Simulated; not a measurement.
# Emission and its phonon sideband

A model of a colour centre with displaced harmonic modes; the modes are chosen for illustration and stand for no material. The left panel shows six vibrations and how strongly an electronic transition excites each, the right one the spectrum that follows, at 77 K and 300 K. The transition without any vibration lies at 3.610 eV (dashed).

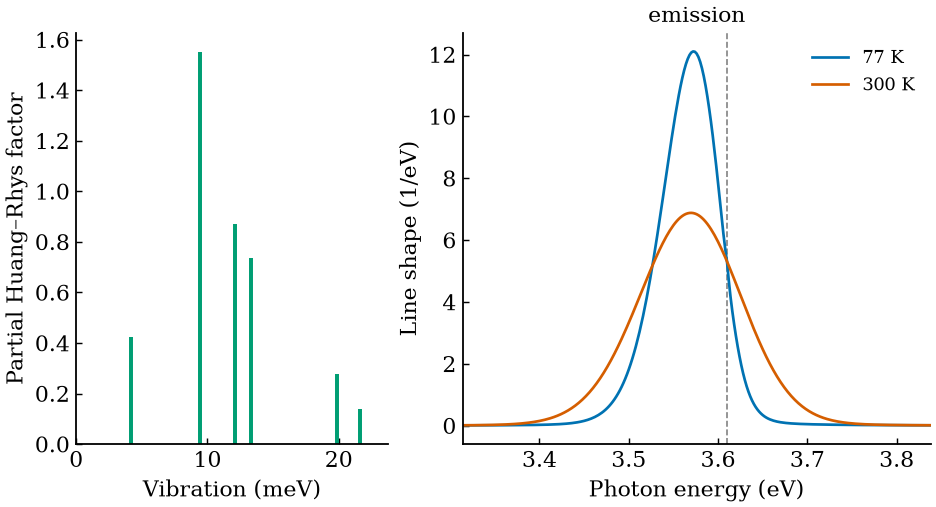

The Huang–Rhys factors add up to 4.00, the mean number of quanta that the transition leaves behind at low temperature. The mode at 9.4 meV carries the largest part of the relaxation energy, which is 0.05 eV in all. At absolute zero the zero-phonon line has a share exp(−4.00) = 0.018 of the line shape, before the factor of the photon energy that emission and absorption add; the rest makes the sideband. From 77 K to 300 K the emission's width at half height goes from 74 to 132 meV.

Values given without a source come from calculations.

Run time: 0.31 s on 1 thread of Arm Neoverse N1, shared host (sum-sidebands (post-processing)).
